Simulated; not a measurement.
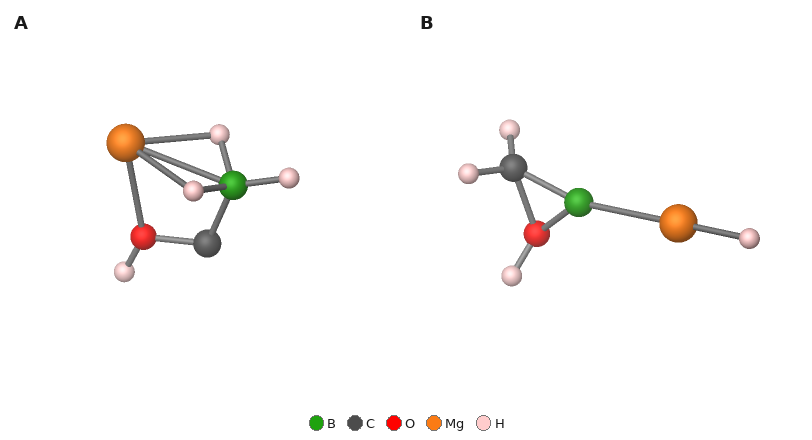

2 stationary structures of one formula. The species has charge +1 and is a spin singlet. Geometries: PBE-D4/def2-SVP. Electronic energies: PBE-D4/def2-SVP, without zero-point energy. No frequency run is at hand to confirm each as a minimum. Each is one conformer, not always the lowest.

Which is lowest in energy, and by how much?

Answer. B is lowest (C1); A lies 7.1 kcal/mol above it (Cs).

Of two timed runs behind this (inputs of 8 atoms), the shorter needed 14 s of wall time and the longer 28 s, on 2 threads of Intel Xeon 6975P-C. The hosts were shared, and the program was a development build.
